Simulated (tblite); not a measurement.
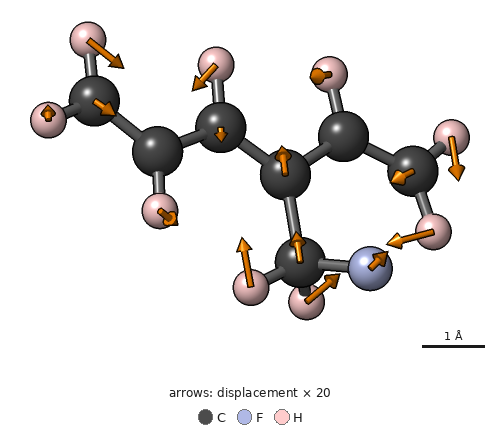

This is a relaxation of C7H9F. The starting structure is drawn; orange arrows show the displacements, magnified 20 times. The two geometries are superimposed by the best rigid fit.

The picture is a ball-and-stick view, seen at a tilt.

Level of theory: GFN2-xTB geometry optimisation, gas phase (tblite 0.8.0). 

Atoms of which element are displaced furthest, and by how much?

Answer. Hydrogen: up to 0.043 Å, against 0.031 Å for carbon.

What happened in the run?

Answer. The largest moves after the best rigid fit, 0.043 Å, are those of H atoms. Largest moves by element: H 0.043 Å, C 0.031 Å, F 0.023 Å. Some distances before and after: C–C 1.355 → 1.333 Å, C–C 1.473 → 1.452 Å, C–F 1.361 → 1.380 Å, C–C 1.366 → 1.350 Å. Bond angles that change, for instance: C–C–C 116.8° → 119.4°, C–C–H 117.1° → 114.7°, C–C–H 116.9° → 119.2°. The energy falls by 7.48 kJ/mol in 27 geometry steps. The run took 0.12 s on 1 thread of Arm Neoverse V2, with other jobs on the host.
